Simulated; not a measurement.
No⁺ (Z = 102, 101 electrons); electrons: [Rn] 5f14 7s1 (high spin). The calculation used the in-house radial solver at this level: scalar-relativistic Kohn-Sham, LDA (Slater exchange, Perdew-Wang correlation), spin-polarised, spherical densities, finite nucleus.

```
Z 102
configuration [Rn] 5f14 7s1
relativity scalar-relativistic
functional lda,pw
spin polarised
nucleus finite rms 5.8989 fm
c 137.035999084
response adiabatic LDA kernel
```

Wanted: the number of electrons inside radius r (solid) and the radial density 4πr²ρ (dashed).

The count levels off at 101 electrons. Half of them lie within 0.322 bohr, 90 % within 1.26 bohr and 99 % within 2.78 bohr. The radial density has minima at 0.0145, 0.0643, 0.179 and 0.502 bohr, where the count stands at 1.8, 10.7, 30.3 and 63.5; these part the shells that the density resolves.

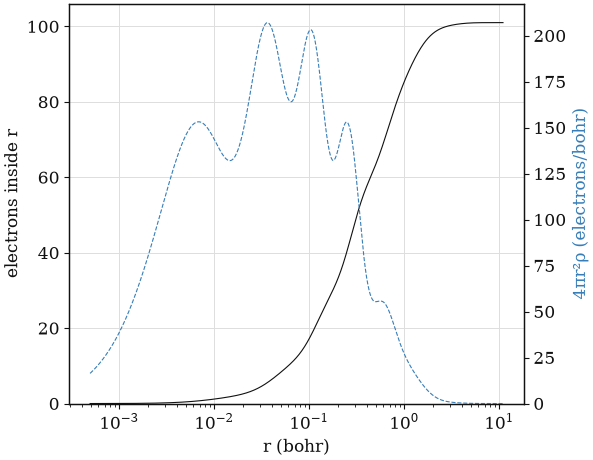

Cost: the run behind this took 4.7 s of wall time on one thread (processor not recorded).
